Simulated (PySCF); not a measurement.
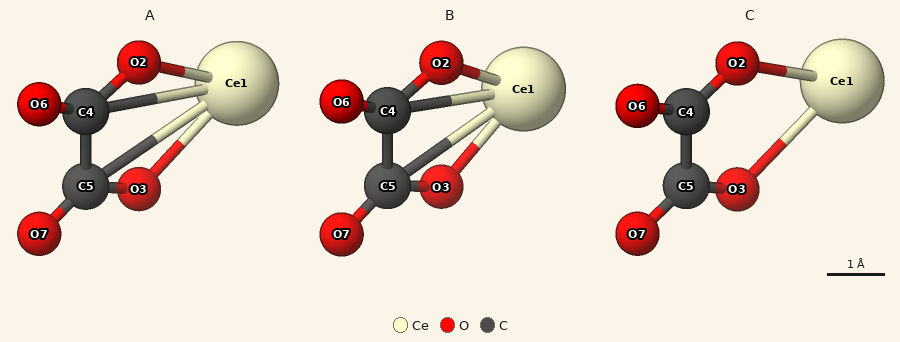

3 geometries from one relaxation of CeC2O4, in shuffled order. A ball-and-stick model, seen from a free direction.

Computed with PySCF 2.14.0, RKS PBE0, Ce lcecp-0-SVP with ECP48, O def2-SVP, C def2-SVP; non-relativistic Hamiltonian with scalar-relativistic core potentials; density fitting. Set-up: symmetry kept (C2v).

### Order the frames from highest to lowest energy.

C, A, B. They are steps 0, 1, 7, at +164.5 kJ/mol, +90.1 kJ/mol relative to the last. Ce1 moves most after the best rigid fit: 0.42 Å. By element the largest moves are Ce 0.42 Å, O 0.11 Å, C 0.03 Å. Near-neighbour distances that change, for instance: Ce1–O2 2.707 → 2.265 Å, Ce1–C4 3.594 → 3.162 Å, O2–C4 1.275 → 1.319 Å, C4–O6 1.239 → 1.201 Å. Bond angles that change, for instance: O2–Ce1–O3 58.8° → 70.6°, Ce1–O3–C5 125.0° → 121.6°, C4–C5–O7 117.4° → 120.7°. After 7 geometry steps the energy has fallen by 164.5 kJ/mol. The largest force component goes from 4.5 to 0.0043 eV/Å. Cost: 39 s on 2 threads of Arm Neoverse V2 (shared host), peak memory 0.9 GiB.
